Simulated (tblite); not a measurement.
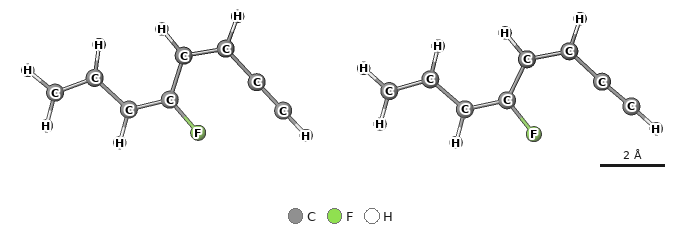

Two geometries of C8H7F, drawn at one scale. One is the start of a relaxation, the other its converged end. Style: ball-and-stick. Shown at a tilt.

Computed with tblite 0.8.0, GFN2-xTB geometry optimisation, gas phase. 

Which geometry has the lower energy?

Answer. The right one is the relaxed one. The energy falls by 10.8 kcal/mol in 53 geometry steps. The atom that moves furthest after the best rigid fit is an H atom (0.38 Å). By element the largest moves are H 0.38 Å, C 0.29 Å, F 0.14 Å. Among the contacts that change: C–C 1.316 → 1.349 Å, C–C 1.435 → 1.402 Å, C–H 1.104 → 1.076 Å, C–C 1.460 → 1.435 Å. Bond angles that change, for instance: C–C–C 117.1° → 126.5°, C–C–H 123.6° → 115.0°, C–C–H 125.3° → 117.8°.

Timing: the GFN2-xTB geometry optimisation behind this (16 atoms in its input) took 0.27 s (wall time) on one thread of Arm Neoverse V2, with a peak memory of 0.18 GiB. The host was shared with other jobs.
